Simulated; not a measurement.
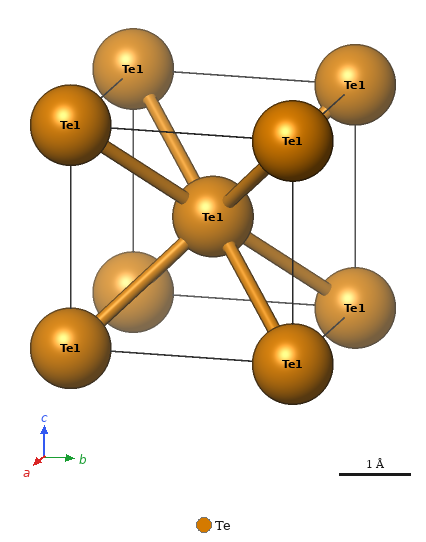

Figure 1. The structure as given in the input (ball-and-stick view of the cell 2 times as large as that of the calculation, set on its symmetry axes, seen slightly off an axis; atoms are numbered from 1 in the order of the input). Near neighbours in the crystal (not all of them lie inside the picture): Te has 8 Te at 2.83 Å.

Single-point calculation, with input and output: Te

System: Te (Im-3m, 1 atom in the cell).
Method: DFT, PBE, PAW with the program's default frozen-core files, scalar-relativistic, no spin polarisation.

Its volume is 0.61 times that of the source entry. It belongs to a series of runs on one base structure; here: volume scaled by 0.609, to set the pressure. Figures and captions count atoms from 1; the log counts them from 0 in places.

## The program's output
```
Engine: dft, aarch64-unknown-linux-gnu
Pseudopotentials: kind: paw
Pseudopotential: Te, paw, valence charge 16, recommended cutoff 420 eV (normal), Te.paw
Functional definition: PBE
  parameter kappa = 0.804
  parameter beta = 0.06672455060314922
  exchange = pbe_x(kappa = kappa, mu = beta*pi^2/3)
  correlation = pbe_c(beta = beta)
Crystal: 1 atoms, lattice volume = 17.366 Å³
Basis set: ecut = 420 eV, 321 PW (Γ), exchange–correlation on 40×40×40 points (8 copies of the dense FFT grid, shifted against one another)
Bands: 12, of which v1, the nominal top of the filled ones, is band 8 counted from 1 (7 counted from 0)
Symmetry: 48 space group operations
Space group: Im-3m (ITA 229), of the structure as read, at distance tolerance 2.6e-5 Å
k-points: 145 of 4096
Non-local potential: Te, projectors of the file, l = 0: 2, l = 1: 2, l = 2: 2, l = 3: 2
PAW form: soft (Blöchl's): semilocal exchange-correlation on the pseudo side does not see the compensation charge
PAW one-centre angular grid: Te, 590 points (default); XC on 64 Gauss nodes
Initial density: superposition of atomic densities (neutral atoms: chi_scale 0, normalization atom), corrected by the library's trained network
Initial wavefunctions: pseudopotential atomic-orbital guess
Functional: x = pbe(κ = 0.804, μ = 0.2195149727645171), c = pbe(β = 0.06672455060314922)
SCF iter   1: F=—  HF=-6977.754558 eV  |F-HF|=—  |Δ(HF+E_count)|=         —  Δρ=4.86e-3  dr2=2.60e-3  ethr=1.77e-3  ⟨swp⟩=5.1  Hψ=10551  notcnv=0
preconditioner: auto → none  [metal: Δε(μ)=0.036 eV  Ē_g=15.678 eV  σ=0.080 eV  W_gap=0.11  n_scr=0 (ndim 8)  ℏωp=21.8 eV  f_vac=0.000  D(μ)=0.46/eV (n_scr^D=0)]
SCF iter   2: F=—  HF=-6977.754124 eV  |F-HF|=—  |Δ(HF+E_count)|=   4.34e-4  Δρ=2.43e-3  dr2=5.06e-4  ethr=1.62e-5  ⟨swp⟩=1.8  Hψ=3479  notcnv=0
SCF iter   3: F=—  HF=-6977.754211 eV  |F-HF|=—  |Δ(HF+E_count)|=   8.75e-5  Δρ=3.75e-4  dr2=1.59e-5  ethr=3.16e-6  ⟨swp⟩=1.0  Hψ=1721  notcnv=0
SCF iter   4: F=—  HF=-6977.754210 eV  |F-HF|=—  |Δ(HF+E_count)|=   1.45e-6  Δρ=4.74e-5  dr2=1.49e-7  ethr=9.95e-8  ⟨swp⟩=2.9  Hψ=2879  notcnv=0
iter 5 did not close the SCF: its close was put off for the readings that it lacked (scf_convergence_deferred on its scf_iter line)
SCF iter   5: F=-6977.754210 eV  HF=-6977.754210 eV  |F-HF|=2.85e-8  |Δ(HF+E_count)|=   3.36e-8  Δρ=1.13e-5  dr2=1.87e-8  ethr=9.31e-10  ⟨swp⟩=2.0  Hψ=2883  notcnv=0
SCF iter   6: F=-6977.754210 eV  HF=-6977.754210 eV  |F-HF|=1.33e-9  |Δ(HF+E_count)|=   1.60e-8  Δρ=2.39e-6  dr2=8.22e-10  ethr=1.17e-10  ⟨swp⟩=2.3  Hψ=5821  notcnv=0
SCF 1 converged in 6 iterations: F = -6977.754210 eV  dr2 = 8.22e-10
  greatest PAW one-centre occupation: 0.999 electrons in one spin orbital (limit 2), on the Te atom at site 0 (counted from 0), in its partial waves of l = 2
SCF converged after 6 iterations
Free energy (F): -6977.754210 eV
Harris-Foulkes:  -6977.754210 eV  (|F-HF|=1.33e-9)
Internal energy: -6977.744537 eV  (E = F + TS)
E sigma→0 (E₀):  -6977.749374 eV
Entropy (-TS):   -0.009673 eV (-9.673 meV/atom)
Fermi energy:    22.102815 eV
--- Per-component energies (eV) ---
  E_band       = -76.030672
  E_kinetic    = 192.210236
  E_local      = -557.062531  (includes V_loc(G=0)·N_el)
  E_nonlocal   = -309.657964
  E_hartree    = 544.520432
  E_xc         = -129.556942
  E_vxc        = -111.224827  (∫ρ·V_xc dr)
  E_paw        = -4662.347393  (= ΣΔE_a)
  E_vpaw       = -379.337647  (= ΣTr[D̂ρ^β])
  E_aug_tail   = -0.000171  (compensation charges beyond the density's cutoff)
  E_ewald      = -2055.850204
  E_smearing   = -0.009673  (= −TS)
  E_closure    = 0.000000  (closes the sum)
  Σ components = -6977.754210   (vs F -6977.754210, Δ=0.00e0)
--- Forces (eV/Å), atoms counted from 1 ---
  atom   1  Te    -0.00000000    -0.00000000     0.00000000
  max |Σ_I F_I| component: 1.36e-31 eV/Å
--- Stress (GPa, compression-positive) ---
       86.924727      -0.000000      -0.000000
        0.000000      86.924727      -0.000000
       -0.000000       0.000000      86.924727
  P = ⅓ Tr σ = 86.9247 GPa (869.247 kbar)
--- Band table (eV; the first three rows and the last of 145) ---
  k-point 0: bands = ["-16.3167", "-16.3167", "-16.3167", "-16.1480", "-16.1480", "2.7483", "28.5500", "28.5500", "28.5500", "32.7791", "32.7791", "32.7791"]
  k-point 1: bands = ["-16.3187", "-16.3131", "-16.3062", "-16.1504", "-16.1485", "2.8649", "27.5084", "28.0171", "28.3797", "31.7901", "32.0349", "32.6164"]
  k-point 2: bands = ["-16.3244", "-16.3035", "-16.2762", "-16.1567", "-16.1496", "3.2149", "25.1477", "26.8812", "27.8829", "30.8703", "31.0513", "32.5337"]
  k-point 144: bands = ["-16.3324", "-16.3324", "-16.0610", "-16.0610", "-16.0610", "15.2370", "16.7881", "16.7881", "16.7881", "22.5776", "22.5776", "38.9412"]
```

This output came from the following input.

## The input
```yaml
crystal:
  lattice:
    - [-1.6313615495, 1.6313615495, 1.6313615495]
    - [1.6313615495, -1.6313615495, 1.6313615495]
    - [1.6313615495, 1.6313615495, -1.6313615495]
  atoms:
    - { symbol: Te, position: [0.0, 0.0, 0.0] }
kpoints:
  mp_grid: { grid: [16, 16, 16] }
scf:
  occupations: { method: fermi_dirac, width: 0.08 }
hamiltonian:
  xc: pbe
  pseudopotentials: { kind: paw }
output:
  forces: true
  stress: true
  eigenvalues: true
```

Run as:
```bash
dft run input.yaml --threads 2 --pin off --max-ram 5120MiB --backend cpu --events-out ev --progress --plain --runs-dir out
```

## Summary

- outcome: converged
- space group (tolerance 0.01 Å): Im-3m (229)
- electrons treated: 16
- free energy: −6977.7542 eV
- Fermi energy: 22.103 eV
- pressure: 86.92 GPa
- largest force (length of the vector): under 0.001 eV/Å
- hardware: 2 threads of Arm Neoverse V2, 24 GiB of memory available, shared host
- wall time: 0.77 s (CPU time 1.4 s)
- peak memory: 0.29 GiB

## Remarks

The cell is under a pressure of 87 GPa at this level, so it is not at its equilibrium volume.
